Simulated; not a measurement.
## From HSE06 to G0W0: MoTe2/MoTe2 (multilayer of trigonal-prismatic sheets)

How far does one-shot GW move the HSE06 gap of MoTe2/MoTe2 (multilayer of trigonal-prismatic sheets)?

Program: the unnamed code. Level of theory: HSE06, then G0W0 on it, plane waves, PAW. Results are calculated unless marked as measured.

### Step 1. The starting structure

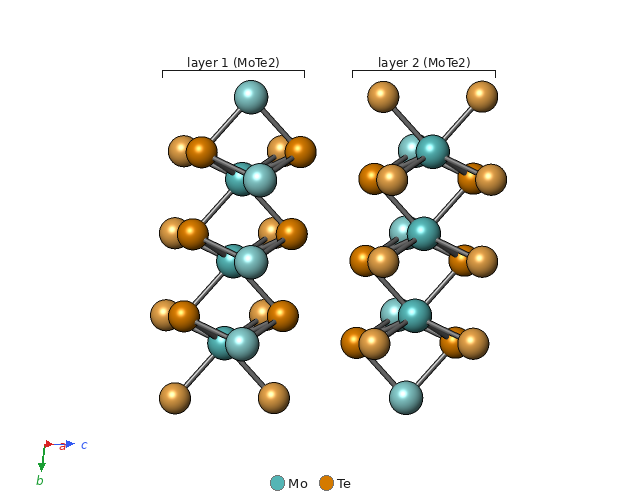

Start, viewed from the side, with the c axis across the page; molybdenum teal, tellurium orange. 1×3×1 cells are drawn. Some periodic images of atoms are drawn too.

The cell holds 6 atoms: 2 Mo and 4 Te. Its edges and angles: a = 3.439 Å, b = 3.439 Å, c = 43.800 Å, α = 90.0°, β = 90.0°, γ = 120.0°. Regions: layer 1 (MoTe2), 3 atoms (1 Mo and 2 Te); layer 2 (MoTe2), 3 atoms (1 Mo and 2 Te). Vacuum lies along c.

The structure was relaxed with PBEsol-D3(BJ). The runs that relaxed it are not among those shown. Spin-orbit coupling is left out unless a step names it. The default PAW set here is soft_2. Its files were made with PBE. The Coulomb interaction is cut off across the vacuum.

### Step 2. The starting point: HSE06

HSE06 mixes in a quarter of exact exchange at short range.

This step: DFT, HSE06, plane waves, PAW.

input.yaml reads:

```yaml
crystal:
  lattice:
    - [3.4387698212, 0.0, 0.0]
    - [-1.7193849106, 2.9780620229, 0.0]
    - [0.0, 0.0, 43.8]
  atoms:
    - { symbol: Mo, position: [0.3333333333, 0.6666666667, 0.4238334462] }
    - { symbol: Te, position: [0.6666666667, 0.3333333333, 0.4653560059] }
    - { symbol: Te, position: [0.6666666667, 0.3333333333, 0.3824001195] }
    - { symbol: Mo, position: [0.6666666667, 0.3333333333, 0.5761665538] }
    - { symbol: Te, position: [0.3333333333, 0.6666666667, 0.6175998805] }
    - { symbol: Te, position: [0.3333333333, 0.6666666667, 0.5346439941] }
  periodic: [true, true, false]
kpoints:
  mp_grid: { grid: [6, 6, 1] }
  band_path:
    path:
      - [0.0, 0.0, 0.0]
      - [0.5, 0.0, 0.0]
      - [0.3333333333, 0.3333333333, 0.0]
      - [0.2, 0.2, 0.0]
    npoints: 1
hamiltonian:
  xc: hse06
scf:
  occupations: { method: fixed }
  n_extra_bands: 6
output:
  eigenvalues: true
```

Started as:

```console
$ dft run input.yaml --threads 3 --pin off --max-ram 92160MiB --backend cuda --events-out ev --progress --plain --runs-dir out --devices 1 --max-vram 13GiB
```

Numbers of over 12 decimals in the logs are rounded to 6 here.

The program printed:

```text
scf.n_extra_bands = 6 over 46 filled bands (N_el = 92.0): the run solves 52 bands
GPUs: using 1 of 1 available (devices: 1).
Engine: dft, x86_64-unknown-linux-gnu
Pseudopotentials: kind: paw
Pseudopotential: Mo, paw, valence charge 14, recommended cutoff 420 eV (normal), Mo.paw
Pseudopotential: Te, paw, valence charge 16, recommended cutoff 420 eV (normal), Te.paw
Functional definition: HSE06
  parameter a = 0.25
  parameter omega = 0.11/bohr
  exchange = pbe_x - a*pbe_x_sr(omega) + a*exact_x_sr(omega)
  correlation = pbe_c
davidson cushion auto → on  (no smearing: the cushion is to keep the highest requested band from converging to the state above it; pin scf.eigensolver.cushion to override)
device memory: the entry about to start is reckoned to put 4.5 GiB on a device that reports 33.1 GiB free (of which the cap on the GPU budget leaves the run 13.0 GiB)
GPU FFT provider: cuFFT
GPU libraries: cuBLAS 13.8.2, cuFFT 12.4.0, cuSOLVER 12.3.4
Crystal: 6 atoms, lattice volume = 448.550 Å³
Basis set: ecut = 420 eV, 8715 PW (Γ)
Bands: 52, of which v1, the nominal top of the filled ones, is band 46 counted from 1 (45 counted from 0)
Symmetry: 12 space group operations
Space group: P-3m1 (ITA 164), of the structure as read, at distance tolerance 7.7e-5 Å
k-points: 7 of 36
Non-local potential: Mo, projectors of the file, l = 0: 3, l = 1: 2, l = 2: 2, l = 3: 1
Non-local potential: Te, projectors of the file, l = 0: 2, l = 1: 2, l = 2: 2, l = 3: 2
PAW form: soft (Blöchl's): semilocal exchange-correlation on the pseudo side does not see the compensation charge
PAW frozen core: Mo, regenerated for the run's functional, and the local potential with it (the file was generated under x = pbe(κ = 0.804, μ = 0.219515), c = pbe(β = 0.066725))
PAW frozen core: Te, regenerated for the run's functional, and the local potential with it (the file was generated under x = pbe(κ = 0.804, μ = 0.219515), c = pbe(β = 0.066725))
PAW one-centre angular grid: Mo, 590 points (default); XC on 64 Gauss nodes
PAW one-centre angular grid: Te, 590 points (default); XC on 64 Gauss nodes
Initial density: superposition of atomic densities (neutral atoms: chi_scale 0, normalization atom), corrected by the library's trained network
Initial wavefunctions: pseudopotential atomic-orbital guess
GPU buffer pool allocated for 172800 grid points (all kernels)
GPU transforms: local potential and band sums: pruned to the plane-wave sphere, on 24×24×300
Functional: x = pbe(κ = 0.804, μ = 0.219515), c = pbe(β = 0.066725), warm-up for x = pbe(κ = 0.804, μ = 0.219515) + 0.25 (exact − pbe) at short range (hse, ω = 0.207870 Å⁻¹), c = pbe(β = 0.066725); HSE06 as pw.x's `hse` composes it (authors' and Libxc's form: `xc: wpbeh`)
SCF iter   1: F=—  HF=-37833.141689 eV  |F-HF|=—  |Δ(HF+E_count)|=         —  Δρ=2.95e-3  dr2=1.17e-1  ethr=1.77e-3  ⟨swp⟩=6.7  Hψ=1564  notcnv=0
preconditioner: auto → none  [insulator: Δε(μ)=0.724 eV  Ē_g=6.624 eV  n_scr=28 (ndim 8)  ℏωp=10.5 eV  f_vac=0.675]
SCF iter   2: F=—  HF=-37833.382783 eV  |F-HF|=—  |Δ(HF+E_count)|=   2.41e-1  Δρ=5.73e-3  dr2=3.12e0  ethr=1.27e-4  ⟨swp⟩=5.1  Hψ=1068  notcnv=0
SCF iter   3: F=—  HF=-37833.148531 eV  |F-HF|=—  |Δ(HF+E_count)|=   2.34e-1  Δρ=1.26e-3  dr2=1.48e-2  ethr=1.27e-4  ⟨swp⟩=4.3  Hψ=968  notcnv=0
SCF iter   4: F=—  HF=-37833.152768 eV  |F-HF|=—  |Δ(HF+E_count)|=   4.24e-3  Δρ=1.03e-3  dr2=1.65e-2  ethr=1.61e-5  ⟨swp⟩=3.9  Hψ=883  notcnv=0
iter 5 solved again at ethr=1.18e-6 eV; its pass at ethr=1.61e-5 eV (dr2=1.08e-3 eV) is discarded
SCF iter   5: F=—  HF=-37833.151191 eV  |F-HF|=—  |Δ(HF+E_count)|=   1.58e-3  Δρ=3.96e-4  dr2=1.19e-3  ethr=1.18e-6  ⟨swp⟩=3.0  Hψ=1679  notcnv=0
SCF iter   6: F=—  HF=-37833.151317 eV  |F-HF|=—  |Δ(HF+E_count)|=   1.27e-4  Δρ=1.17e-4  dr2=6.04e-5  ethr=1.18e-6  ⟨swp⟩=2.9  Hψ=822  notcnv=0
SCF iter   7: F=-37833.151341 eV  HF=-37833.151342 eV  |F-HF|=1.03e-7  |Δ(HF+E_count)|=   2.43e-5  Δρ=2.60e-5  dr2=2.16e-6  ethr=6.57e-8  ⟨swp⟩=4.1  Hψ=979  notcnv=0
SCF 1 stopped early in 7 iterations: F = -37833.151341 eV  dr2 = 2.16e-6
  greatest PAW one-centre occupation: 0.998 electrons in one spin orbital (limit 2), on the Mo atom at site 3 (counted from 0), in its partial waves of l = 0
device memory: the entry about to start is reckoned to put 5.4 GiB (of the 5.5 GiB reckoned in all, the device holds 0.1 GiB already) on a device that reports 29.4 GiB free (of which the cap on the GPU budget leaves the run 12.9 GiB)
GPU FFT provider: cuFFT
GPU libraries: cuBLAS 13.8.2, cuFFT 12.4.0, cuSOLVER 12.3.4
Initial density: handed on by an earlier stage of this run
Initial wavefunctions: those handed on with the density
GPU buffer pool allocated for 172800 grid points (all kernels)
GPU transforms: local potential and band sums: pruned to the plane-wave sphere, on 24×24×300
Functional: x = pbe(κ = 0.804, μ = 0.219515) + 0.25 (exact − pbe) at short range (hse, ω = 0.207870 Å⁻¹), c = pbe(β = 0.066725); HSE06 as pw.x's `hse` composes it (authors' and Libxc's form: `xc: wpbeh`)
Exchange kernel: α = 0.2500, screened, ω = 0.2079 Å⁻¹, Wigner–Seitz truncation, v(0) = 1045.8540 eV·Å³, q-mesh 6×6×1, nearest image of the exchange supercell L = 20.63 Å, pair-density grid 18×18×192, without the augmentation charges, whose exchange is taken in its separable form by FFT convolution over the k-point mesh (sized by the pseudopotential files, 20×20×300 at the most), smooth part of the exact exchange by density-matrix convolution in up to 10.52 GiB of GPU memory as planned if the GPU has room (build and FFT work areas not counted)
Frozen-core exchange: fock
SCF iter   1: F=—  HF=-37855.001369 eV  |F-HF|=—  |Δ(HF+E_count)|=         —  Δρ=5.54e-3  dr2=3.00e-1  ethr=2.35e-8  ⟨swp⟩=10.7  Hψ=2404  notcnv=0
preconditioner: auto → none  [insulator: Δε(μ)=1.164 eV  Ē_g=7.763 eV  n_scr=28 (ndim 8)  ℏωp=10.5 eV  f_vac=0.675]
SCF iter   2: F=—  HF=-37855.141128 eV  |F-HF|=—  |Δ(HF+E_count)|=   1.40e-1  Δρ=8.79e-3  dr2=1.43e0  ethr=2.35e-8  ⟨swp⟩=9.0  Hψ=2287  notcnv=0  defer=2  recentre
SCF iter   3: F=—  HF=-37854.960304 eV  |F-HF|=—  |Δ(HF+E_count)|=   1.81e-1  Δρ=2.60e-3  dr2=5.43e-2  ethr=2.35e-8  ⟨swp⟩=8.7  Hψ=2221  notcnv=0  defer=2
SCF iter   4: F=—  HF=-37854.966567 eV  |F-HF|=—  |Δ(HF+E_count)|=   6.26e-3  Δρ=1.17e-3  dr2=1.09e-2  ethr=2.35e-8  ⟨swp⟩=6.6  Hψ=1767  notcnv=0
SCF iter   5: F=—  HF=-37854.964744 eV  |F-HF|=—  |Δ(HF+E_count)|=   1.82e-3  Δρ=3.50e-4  dr2=7.09e-4  ethr=2.35e-8  ⟨swp⟩=5.9  Hψ=1580  notcnv=0
SCF iter   6: F=—  HF=-37854.966820 eV  |F-HF|=—  |Δ(HF+E_count)|=   2.08e-3  Δρ=4.30e-4  dr2=2.57e-3  ethr=2.35e-8  ⟨swp⟩=5.0  Hψ=1408  notcnv=0
SCF iter   7: F=-37854.966449 eV  HF=-37854.966451 eV  |F-HF|=2.03e-6  |Δ(HF+E_count)|=   3.69e-4  Δρ=2.33e-5  dr2=5.99e-6  ethr=2.35e-8  ⟨swp⟩=5.0  Hψ=1209  notcnv=0
SCF 2 stopped early in 7 iterations: F = -37854.966449 eV  dr2 = 5.99e-6
hybrid outer 1: dexx = +2.000e-2 eV, tail = 2.35e-4 eV
GPU FFT provider: cuFFT
GPU libraries: cuBLAS 13.8.2, cuFFT 12.4.0, cuSOLVER 12.3.4
GPU buffer pool allocated for 172800 grid points (all kernels)
GPU transforms: local potential and band sums: pruned to the plane-wave sphere, on 24×24×300
Exchange kernel: α = 0.2500, screened, ω = 0.2079 Å⁻¹, Wigner–Seitz truncation, v(0) = 1045.8540 eV·Å³, q-mesh 6×6×1, nearest image of the exchange supercell L = 20.63 Å, pair-density grid 18×18×192, without the augmentation charges, whose exchange is taken in its separable form by FFT convolution over the k-point mesh (sized by the pseudopotential files, 20×20×300 at the most), smooth part of the exact exchange by density-matrix convolution in up to 10.52 GiB of GPU memory as planned if the GPU has room (build and FFT work areas not counted)
Frozen-core exchange: fock
SCF iter   1: F=—  HF=-37854.966622 eV  |F-HF|=—  |Δ(HF+E_count)|=         —  Δρ=2.38e-5  dr2=2.82e-6  ethr=1.28e-6  ⟨swp⟩=2.0  Hψ=805  notcnv=0
preconditioner: auto → none  [insulator: Δε(μ)=1.172 eV  Ē_g=7.684 eV  n_scr=28 (ndim 8)  ℏωp=10.5 eV  f_vac=0.676]
SCF iter   2: F=—  HF=-37854.966626 eV  |F-HF|=—  |Δ(HF+E_count)|=   3.14e-6  Δρ=1.63e-5  dr2=1.81e-6  ethr=2.71e-9  ⟨swp⟩=4.6  Hψ=1342  notcnv=0
SCF iter   3: F=—  HF=-37854.966625 eV  |F-HF|=—  |Δ(HF+E_count)|=   3.94e-7  Δρ=7.00e-6  dr2=3.46e-7  ethr=1.86e-9  ⟨swp⟩=2.3  Hψ=808  notcnv=0
iter 4 solved again at ethr=2.88e-12 eV; its pass at ethr=2.61e-10 eV (dr2=2.65e-9 eV) is discarded
SCF iter   4: F=-37854.966625 eV  HF=-37854.966625 eV  |F-HF|=1.28e-9  |Δ(HF+E_count)|=   2.35e-8  Δρ=9.88e-7  dr2=2.41e-8  ethr=2.88e-12  ⟨swp⟩=4.0  Hψ=2198  notcnv=0
eigensolver tolerance schedule calibrated: the retry pair's looser diagonalisation under-reported the residual by θ = 0.22 (0.11/decade); ethr = c·dr2/N_el runs at the constant in force after the calibration composes with the one it found (an armed cap, an earlier calibration), c = 7.9e-2
SCF 3 converged in 4 iterations: F = -37854.966625 eV  dr2 = 2.41e-8
hybrid outer 2: dexx = +3.043e-6 eV, tail = 8.18e-8 eV, Δε = 1.31e-3 eV (about 5.13e-5 eV left of the loop's levels)
device memory: the entry about to start is reckoned to put 1.6 GiB on a device that reports 27.4 GiB free (of which the cap on the GPU budget leaves the run 13.0 GiB)
NSCF: frozen V_eff on 4 k-points
hybrid SCF converged: 2 outer / 11 inner (+7 warm-up), last move |dexx| = 3.04e-6 eV, tail = 8.18e-8 eV
Stability not checked: this state was not tested for a lower state beside it, because the functional holds exact exchange (a hybrid, or Hartree-Fock), whose exchange loop this test does not read (fock_operator; see scf.lower_state_search)
Free energy (F): -37854.966626 eV
Frozen-core exchange: fock
Harris-Foulkes:  -37854.966626 eV  (|F-HF|=1.28e-9)
Internal energy: -37854.966626 eV  (E = F + TS)
E sigma→0 (E₀):  -37854.966626 eV
Fermi energy:    -4.830252 eV
--- Per-component energies (eV) ---
  E_band       = -2920.056126
  E_kinetic    = 1611.059944
  E_local      = -506805.365246  (includes V_loc(G=0)·N_el)
  E_nonlocal   = -961.558611
  E_hartree    = 253057.521359
  E_xc         = -698.134864
  E_vxc        = -703.631647  (∫ρ·V_xc dr)
  E_exx        = -265.326921  (= α·E_x^exact, valence–valence)
  E_paw        = -24979.757717  (= ΣΔE_a)
  E_vpaw       = -1644.929896  (= ΣTr[D̂ρ^β])
  E_aug_tail   = -0.000626  (compensation charges beyond the density's cutoff)
  E_ewald      = 241188.197382
  E_core_change = -1.601326  (= ΣΔE_core)
  E_smearing   = -0.000000  (= −TS)
  E_closure    = 0.000000  (closes the sum)
  Σ components = -37854.966626   (vs F -37854.966626, Δ=-1.46e-11)
--- Band table (eV; the first three rows and the last of 7) ---
  k-point 0: bands = [... 42 lower, -6.0483, -6.0090, -6.0090, -4.8303, -1.2605, -1.2605, -1.0561, -1.0561, ... 2 higher]
  k-point 1: bands = [... 42 lower, -6.3454, -6.0885, -6.0438, -5.3568, -2.4864, -2.3643, -2.1377, -2.0119, ... 2 higher]
  k-point 2: bands = [... 42 lower, -6.4715, -6.2854, -5.8348, -5.6764, -3.2438, -2.8979, -2.8490, -2.6043, ... 2 higher]
  k-point 6: bands = [... 42 lower, -7.2689, -7.2689, -5.2983, -5.0510, -3.3259, -3.3259, -3.3121, -2.5009, ... 2 higher]
  the weakly bound empty levels are not read free of the cell's end (exact_exchange)
```

Wall time 45 s (1 × NVIDIA H100 80GB HBM3 (shared by 6 runs) with 3 threads of AMD EPYC 7R13 (Zen 3), shared host); peak memory 2 GiB.

Reading the cycles: dr2 is the Hartree energy of the density residual (eV), the measure of convergence; HF is the Harris–Foulkes estimate of the energy, which meets the free energy F at convergence.

This step gave:

```
gap                             : 1.051 eV
valence top at                  : Γ
conduction bottom at            : k = (0.200, 0.200, 0.000)
least direct gap                : 1.725 eV
cell height                     : 43.8 Å
thickness between outer atoms   : 10.30 Å
ionisation potential (top face) : 4.830 eV
electron affinity (top face)    : 3.779 eV
exact-exchange fraction         : 0.25
```

Over mesh and listed points the gap is 1.051 eV, from k = Γ to k = (0.200, 0.200, 0.000). The least direct gap found is 1.725 eV, at k = (0.333, 0.333, 0.000). On the 6×6×1 mesh alone the same run gives 1.172 eV, so that mesh misses an edge of HSE06: 1.172 − 1.051 = +0.121 eV.

(Part 1 of 2 ends here.)

[Paths, hosts, dates, memory and timing lines, banners, echoed tables and standing remarks are left out of the program output.]

[Logs are printed without paths, hosts, clocks, repeated set-up lines and the standing remarks that a program may print on its own settings, such as how far it seeks lower states.]

[Runs of the session that timed out or met a known fault of the program may be left out.]

[Cells called generated may have been cut or substituted from an entry of the Crystallography Open Database or the Materials Project.]

[Hosts, paths, dates, database ids (printed as entryN), source tags and the programs' standing remarks are cut or masked in the printed files.]
